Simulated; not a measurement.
**Geometry relaxation of SnH₄Cl**

- system: SnH₄Cl, multiplicity 2
- method: UHF/def2-SVP

The input holds or restrains some coordinates. It belongs to a series of runs on one base structure; here: pulled along the bonds that form and break, towards end B. Figures and captions count atoms from 1; the log counts them from 0 in places.

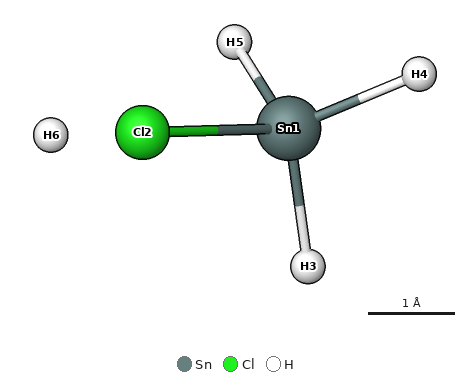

*The starting structure (ball-and-stick view, seen at a tilt; atoms are numbered from 1 in the order of the input). Sticks mark near contacts.*

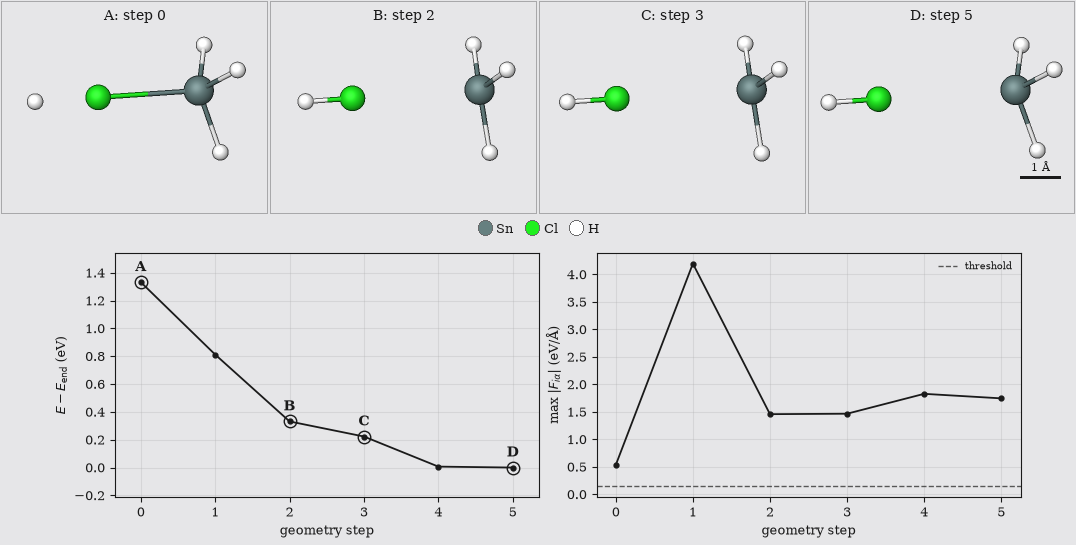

*Frames of the restrained relaxation (ball-and-stick view, seen at a tilt) above the curves, on which the letters mark them (the first geometry is step 0 here and step 1 in the log).*

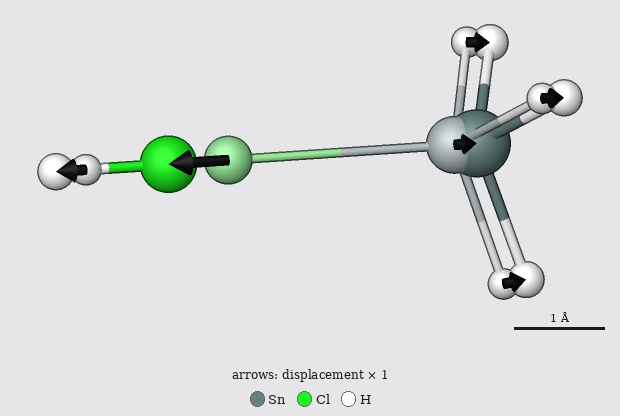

*Start (faint) and end (solid) with the displacements as black arrows, at true length (ball-and-stick view, seen at a tilt). The two geometries are laid on each other by the best rigid fit.*

Over 5 geometry steps the energy falls by 1.332 eV. Largest force component: 0.54 eV/Å at the start, 1.7 eV/Å at the end. The largest move after the best rigid fit is that of Cl2, 0.70 Å. By element the largest moves are Cl 0.70 Å, H 0.35 Å, Sn 0.26 Å. Distances before and after: Sn1–Cl2 2.660 → 3.620 Å, Cl2–H6 1.670 → 1.321 Å, Sn1–H3 1.740 → 1.711 Å. Bonds break: Sn1–Cl2 (2.66 → 3.62 Å). (Atoms are counted from 1 in the order of the input.)

These pictures come from the run below.

Input
```yaml
crystal:
  periodic: [false, false, false]
  atoms:
    - { symbol: Sn, position_ang: [0.0, 0.0, 0.0] }
    - { symbol: Cl, position_ang: [0.0, 0.0, 2.66] }
    - { symbol: H, position_ang: [1.6408, 0.0, -0.5794] }
    - { symbol: H, position_ang: [-0.8195, 1.4198, -0.5794] }
    - { symbol: H, position_ang: [-0.8195, -1.4198, -0.5794] }
    - { symbol: H, position_ang: [0.0, 0.0, 4.33] }
magnetization:
  spin_polarized: true
  initial_magnetization: 1
basis:
  gaussian: { orbitals: def2-SVP }
hamiltonian:
  xc: hf
relax:
  f_tol: 0.15
  max_steps: 25
  restrain:
    - { distance: [1, 5], at: 1.37, k: 30.0 }
    - { distance: [0, 1], at: 3.61, k: 30.0 }
```

Command:
```bash
dft run input.yaml --threads 1 --pin off --max-ram 2048MiB --backend cpu --events-out ev --progress --plain --runs-dir out
```

Log
```
The last accepted step is kept in [file] (removed where the run ends without a failure and the disk answers)
Engine: dft, aarch64-unknown-linux-gnu
Functional definition: HF
  exchange = exact_x
  correlation = 0
766 factors; integrals over basis functions are off by at most 3.0e-4 eV
mean field evaluation 1: about -18364.3395 eV, gradient 8.4e0 eV
mean field evaluation 2: about -18364.4157 eV, gradient 8.4e0 eV
mean field evaluation 4: about -18365.4454 eV, gradient 2.0e0 eV
mean field evaluation 8: about -18365.5886 eV, gradient 1.6e-1 eV
mean field -18365.58992982 eV, -674.9229812770 hartree, gradient 1.8e-5 eV, S^2 0.837440; 0 other end points of the search recorded, 0 dependent functions left out
the calculation of the forces begins
reference -18365.58992982 eV, -674.9229812770 hartree; 22, 21 occupied and 42, 43 virtual orbitals, 766 factors
relax step   1: F+E_penalty+E_count = -18365.58992982 eV  Δ(F+E_penalty+E_count) = +0.000e0 eV  max|allowed force component| = 5.355e-1 eV/Å  E_restraint = 14.88750000 eV  max|allowed force component, restraints' pulls added| = 3.696e1 eV/Å  Δτ_max = 0.0000 Å  (49 SCF iters, accepted)
  distance Cl 1 - H 5 = 1.6700 Å
  distance Sn 0 - Cl 1 = 2.6600 Å
these checks for a lower state are left out or cut short: starts, cluster_reference, orbital_swaps, neighbouring_geometries, increment
766 factors; integrals over basis functions are off by at most 7.9e-4 eV
mean field evaluation 16: about -18364.8402 eV, gradient 9.8e0 eV
mean field -18366.11023962 eV, -674.9421023093 hartree, gradient 1.4e-5 eV, S^2 0.768945; 0 other end points of the search recorded, 0 dependent functions left out
the calculation of the forces begins
reference -18366.11023962 eV, -674.9421023093 hartree; 22, 21 occupied and 42, 43 virtual orbitals, 766 factors
relax step   2: F+E_penalty+E_count = -18366.11023962 eV  Δ(F+E_penalty+E_count) = -5.203e-1 eV  max|allowed force component| = 4.197e0 eV/Å  E_restraint = 4.98758767 eV  max|allowed force component, restraints' pulls added| = 2.413e1 eV/Å  Δτ_max = 0.1950 Å  (47 SCF iters, accepted)
  distance Cl 1 - H 5 = 1.4660 Å
  distance Sn 0 - Cl 1 = 3.0414 Å
these checks for a lower state are left out or cut short: starts, cluster_reference, orbital_swaps, neighbouring_geometries, increment
768 factors; integrals over basis functions are off by at most 3.5e-4 eV
mean field evaluation 32: about -18366.5909 eV, gradient 4.8e-5 eV
mean field -18366.59087174 eV, -674.9597652141 hartree, gradient 4.8e-5 eV, S^2 0.759446; 0 other end points of the search recorded, 0 dependent functions left out
the calculation of the forces begins
reference -18366.59087174 eV, -674.9597652141 hartree; 22, 21 occupied and 42, 43 virtual orbitals, 768 factors
relax step   3: F+E_penalty+E_count = -18366.59087174 eV  Δ(F+E_penalty+E_count) = -4.806e-1 eV  max|allowed force component| = 1.458e0 eV/Å  E_restraint = 1.17387848 eV  max|allowed force component, restraints' pulls added| = 6.737e0 eV/Å  Δτ_max = 0.1948 Å  (32 SCF iters, accepted)
  distance Cl 1 - H 5 = 1.2398 Å
  distance Sn 0 - Cl 1 = 3.3624 Å
these checks for a lower state are left out or cut short: starts, cluster_reference, orbital_swaps, neighbouring_geometries, increment
768 factors; integrals over basis functions are off by at most 3.5e-4 eV
mean field -18366.69929714 eV, -674.9637497739 hartree, gradient 5.1e-5 eV, S^2 0.759261; 0 other end points of the search recorded, 0 dependent functions left out
the calculation of the forces begins
reference -18366.69929714 eV, -674.9637497739 hartree; 22, 21 occupied and 42, 43 virtual orbitals, 768 factors
relax step   4: F+E_penalty+E_count = -18366.69929714 eV  Δ(F+E_penalty+E_count) = -1.084e-1 eV  max|allowed force component| = 1.466e0 eV/Å  E_restraint = 0.08098042 eV  max|allowed force component, restraints' pulls added| = 9.297e-1 eV/Å  Δτ_max = 0.1926 Å  (26 SCF iters, accepted)
  distance Cl 1 - H 5 = 1.3099 Å
  distance Sn 0 - Cl 1 = 3.5678 Å
these checks for a lower state are left out or cut short: starts, cluster_reference, orbital_swaps, neighbouring_geometries, increment
766 factors; integrals over basis functions are off by at most 1.4e-3 eV
mean field -18366.91553053 eV, -674.9716962044 hartree, gradient 3.0e-5 eV, S^2 0.753435; 0 other end points of the search recorded, 0 dependent functions left out
the calculation of the forces begins
reference -18366.91553053 eV, -674.9716962044 hartree; 22, 21 occupied and 42, 43 virtual orbitals, 766 factors
relax step   5: F+E_penalty+E_count = -18366.91553053 eV  Δ(F+E_penalty+E_count) = -2.162e-1 eV  max|allowed force component| = 1.828e0 eV/Å  E_restraint = 0.03197092 eV  max|allowed force component, restraints' pulls added| = 3.147e-1 eV/Å  Δτ_max = 0.1949 Å  (31 SCF iters, accepted)
  distance Cl 1 - H 5 = 1.3241 Å
  distance Sn 0 - Cl 1 = 3.6145 Å
these checks for a lower state are left out or cut short: starts, cluster_reference, orbital_swaps, neighbouring_geometries, increment
766 factors; integrals over basis functions are off by at most 1.4e-3 eV
mean field -18366.92232702 eV, -674.9719459707 hartree, gradient 3.0e-5 eV, S^2 0.753434; 0 other end points of the search recorded, 0 dependent functions left out
the calculation of the forces begins
reference -18366.92232702 eV, -674.9719459707 hartree; 22, 21 occupied and 42, 43 virtual orbitals, 766 factors
relax step   6: F+E_penalty+E_count = -18366.92232702 eV  Δ(F+E_penalty+E_count) = -6.796e-3 eV  max|allowed force component| = 1.746e0 eV/Å  E_restraint = 0.03730928 eV  max|allowed force component, restraints' pulls added| = 9.099e-2 eV/Å  Δτ_max = 0.0194 Å  (28 SCF iters, accepted)
  distance Cl 1 - H 5 = 1.3211 Å
  distance Sn 0 - Cl 1 = 3.6197 Å
766 factors; integrals over basis functions are off by at most 1.4e-3 eV
mean field evaluation 64: about -18366.9223 eV, gradient 2.2e-5 eV
mean field -18366.92232702 eV, -674.9719459707 hartree, gradient 3.0e-5 eV, S^2 0.753434; 1 other end points of the search recorded, 0 dependent functions left out
the calculation of the forces begins
reference -18366.92232702 eV, -674.9719459707 hartree; 22, 21 occupied and 42, 43 virtual orbitals, 766 factors
Total energy: -18366.92232702 eV, -674.9719459707 hartree
Atom 0 at     0.000481    -0.000000    -0.258502 Å, force    -0.000260     0.000000    -0.232944 eV/Å
Atom 1 at     0.000648     0.000000     3.361235 Å, force    -0.001581    -0.000000     1.745845 eV/Å
Atom 2 at     1.607973    -0.000000    -0.844447 Å, force     0.090989    -0.000000    -0.013222 eV/Å
Atom 3 at    -0.803330     1.392128    -0.844404 Å, force    -0.045339     0.078683    -0.013040 eV/Å
Atom 4 at    -0.803330    -1.392128    -0.844404 Å, force    -0.045339    -0.078683    -0.013040 eV/Å
Atom 5 at    -0.000641    -0.000000     4.682322 Å, force     0.001531    -0.000000    -1.473600 eV/Å
Dipole moment:    -0.000286     0.000000     0.470612 e Å
```

Trajectory as extended XYZ (Å, eV, eV/Å), 6 frames, from step=1 to step=6
```
6
Properties=species:S:1:pos:R:3:forces:R:3 step=1 energy=-18365.58993
Sn    0.0000    0.0000    0.0000    0.0174   0.0000  -0.2618
Cl    0.0000    0.0000    2.6600   -0.0001   0.0000  -0.5355
H     1.6408    0.0000   -0.5794   -0.4001   0.0000   0.2899
H    -0.8195    1.4198   -0.5794    0.1914  -0.3314   0.2844
H    -0.8195   -1.4198   -0.5794    0.1914   0.3314   0.2844
H     0.0000    0.0000    4.3300    0.0000   0.0000  -0.0614
6
Properties=species:S:1:pos:R:3:forces:R:3 step=2 energy=-18366.11024
Sn    0.0002    0.0000   -0.1864    0.0138   0.0000   0.2603
Cl    0.0000    0.0000    2.8550    0.0000   0.0000   4.1965
H     1.6409    0.0000   -0.5792    0.2294   0.0000  -0.3528
H    -0.8197    1.4201   -0.5792   -0.1216   0.2112  -0.3563
H    -0.8197   -1.4201   -0.5792   -0.1216  -0.2112  -0.3563
H     0.0000    0.0000    4.3209   -0.0001   0.0000  -3.3913
6
Properties=species:S:1:pos:R:3:forces:R:3 step=3 energy=-18366.59087
Sn    0.0004    0.0000   -0.3126    0.0080   0.0000   0.6909
Cl    0.0000    0.0000    3.0498    0.0000   0.0000  -0.8584
H     1.6495    0.0000   -0.5916    0.3667   0.0000  -0.4293
H    -0.8240    1.4276   -0.5917   -0.1873   0.3253  -0.4307
H    -0.8240   -1.4276   -0.5917   -0.1873  -0.3253  -0.4307
H     0.0000    0.0000    4.2896    0.0000   0.0000   1.4584
6
Properties=species:S:1:pos:R:3:forces:R:3 step=4 energy=-18366.69930
Sn    0.0005    0.0000   -0.3955    0.0000   0.0000   0.8084
Cl   -0.0001    0.0000    3.1723    0.0001   0.0000   1.4664
H     1.6721    0.0000   -0.6690    0.0174   0.0000  -0.3866
H    -0.8354    1.4475   -0.6691   -0.0087   0.0157  -0.3866
H    -0.8354   -1.4475   -0.6691   -0.0087  -0.0157  -0.3866
H     0.0000    0.0000    4.4822   -0.0002   0.0000  -1.1151
6
Properties=species:S:1:pos:R:3:forces:R:3 step=5 energy=-18366.91553
Sn    0.0005    0.0000   -0.2615    0.0006   0.0000  -0.3516
Cl   -0.0003    0.0000    3.3530    0.0005   0.0000   1.8282
H     1.6266    0.0000   -0.8390   -0.1269   0.0000   0.0256
H    -0.8125    1.4083   -0.8389    0.0631  -0.1096   0.0253
H    -0.8125   -1.4083   -0.8389    0.0631   0.1096   0.0253
H     0.0001    0.0000    4.6771   -0.0005   0.0000  -1.5529
6
Properties=species:S:1:pos:R:3:forces:R:3 step=6 energy=-18366.92233
Sn    0.0005    0.0000   -0.2585   -0.0003   0.0000  -0.2329
Cl    0.0006    0.0000    3.3612   -0.0016   0.0000   1.7458
H     1.6080    0.0000   -0.8444    0.0910   0.0000  -0.0132
H    -0.8033    1.3921   -0.8444   -0.0453   0.0787  -0.0130
H    -0.8033   -1.3921   -0.8444   -0.0453  -0.0787  -0.0130
H    -0.0006    0.0000    4.6823    0.0015   0.0000  -1.4736
```

Results in brief

```csv
quantity,value
outcome,converged under the restraints of the input
total energy,−18366.9223 eV
mean-field energy,−18366.9223 eV
⟨S²⟩,0.753
"largest force (length of the vector) at the end, held atoms and coordinates included",1.746 eV/Å
hardware,"1 thread of Arm Neoverse V2, 24 GiB of memory available, shared host"
wall time,7.9 s
peak memory,0.13 GiB
```
